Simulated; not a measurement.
# Abstraction of F: C2H3F3 + InH2 → C2H3F2 + InH2F

Species: C2H3F3 (1,1,2-trifluoroethane) `FCC(F)F`, singlet; InH2 `[InH2]`, doublet; C2H3F2 `[CH2]C(F)F`, doublet; InH2F `[F][InH2]`, singlet. A radical takes F: the energy is the difference in strength between the C–F bond broken and the In–F bond made.

Shapes, held fixed at every level: PBE0-D4/def2-TZVP. Flexible molecules stand in one conformer, not always the lowest. Programs: an electronic-structure code. The zero-point and thermal change to 298 K, harmonic and unscaled (PBE0-D4/def2-TZVP), is -8.6 kJ/mol.

```tsv
level	kind	ΔH(298 K) (kJ/mol)	less CCSD(T)/def2-TZVPP
MP2/def2-SVP	perturbation theory	-20.7	+10.7
HF/def2-SVP	Hartree–Fock	-30.7	+0.7
SPW92/def2-TZVPP	LDA	-2.5	+28.9
PBE-D4/def2-TZVPP	GGA	-26.8	+4.6
BHLYP-D4/def2-TZVPP	global hybrid	-34.5	-3.1
wB97X-V/def2-TZVPP	range-separated hybrid	-34.7	-3.3
CCSD/def2-SVP	coupled cluster or CI	-17.2	+14.2
CCSD(T)/def2-TZVPP	coupled cluster or CI	-31.4	0.0
```

The highest level, CCSD(T)/def2-TZVPP, gives ΔH(298 K) = -31.4 kJ/mol; the levels span -34.7 to -2.5. The column of differences is taken from that level and isn't an error. No measured value is set beside it here. Open shells run unrestricted. For atoms past krypton def2 sets carry core potentials with scalar relativity. Outer-core shells of In are correlated, in sets that cover them unevenly.

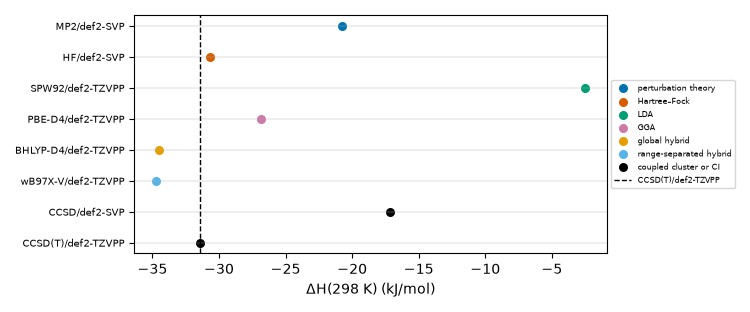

The values of the table, level by level.

Timing: 28 timed runs behind this (inputs of 3 to 8 atoms) took 0.45 to 71 s of wall time each (median 2.2 s), on 2 threads of AMD EPYC 7R13 (where recorded), plus one NVIDIA H100 GPU for one of the runs. Some hosts and some GPUs were shared with other jobs. The program was a development build.
